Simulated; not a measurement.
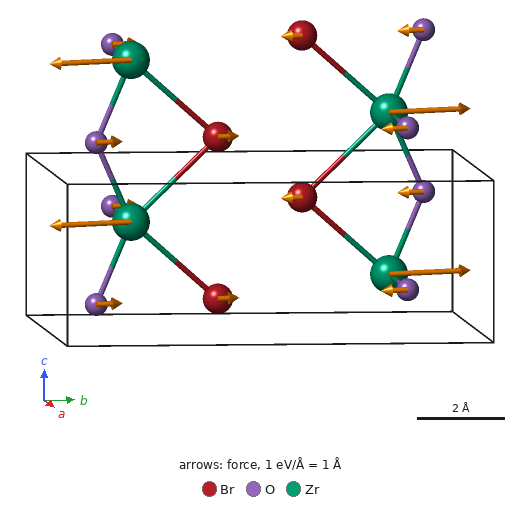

Starting geometry of crystalline ZrBrO$_{2}$ (a generated structure, set up in Cmcm) with the computed forces as orange arrows. The picture is a ball-and-stick view of the cell of the calculation, repeated 1 × 1 × 2 with one cell outlined, seen slightly off an axis.

The start is a swapped structure.

Level of theory: DFT, PAW plane waves, r2SCAN. Set-up: plane-wave cutoff 500 eV; k-point mesh 5 × 5 × 5; occupations fermi dirac; smearing width 0.1 eV; no spin polarisation; cell and atoms relaxed; force threshold 0.03 eV/Å; at most 40 steps.

What follows when this structure is relaxed?

Answer. It isn't relaxed: the largest force vector, on Zr atoms, is 1.95 eV/Å. The final displacements follow the starting forces only in part (cosine between the two patterns 0.54). The largest moves relative to the cell, 1.39 Å, are those of Br atoms. By element the largest moves are Br 1.39 Å, Zr 0.46 Å, O 0.28 Å. The volume changes by +13.8 %, with a 3.952 → 3.631 Å (−8.1 %), b 9.921 → 11.284 Å (+13.7 %), c 3.831 → 4.141 Å (+8.1 %), γ 78.5° → 80.7°. Some distances before and after: Br–Zr 2.830 → 4.713 Å, Br–Br 3.728 → 2.756 Å, Zr–Zr 3.593 → 3.297 Å, O–Zr 2.211 → 2.065 Å. New near contacts form: Br–Br (3.73 → 2.76 Å). Near contacts open: Br–Zr (2.83 → 4.71 Å). Bond angles that change, for instance: Zr–O–Zr 177.1° → 132.4°, O–Zr–O 177.1° → 132.4°, O–Zr–O 91.5° → 113.8°. The space group stays Cmcm (No. 63). After 17 accepted moves (19 points after the start) the energy has fallen by 1.866 eV per cell of the calculation. The largest force component goes from 2 to 0.0024 eV/Å. Pressure: 4.03 GPa at the start and 0.00 GPa at the end. The SCF was repeated twice at an unchanged geometry on a basis and grid sized afresh for the cell, which shifted the energy by 13.3 meV per cell of the calculation at most.

Time and hardware: the run behind this (8 atoms in its input) took 6.8 min (wall time) on 2 threads of Arm Neoverse V1, with a peak memory of 0.87 GiB. Command: `dft run input.yaml --threads 2 --pin off --max-ram 2560MiB --backend cpu --events-out ev --progress --plain --runs-dir out`. The host was shared, so the time is rough. The program was a development build.
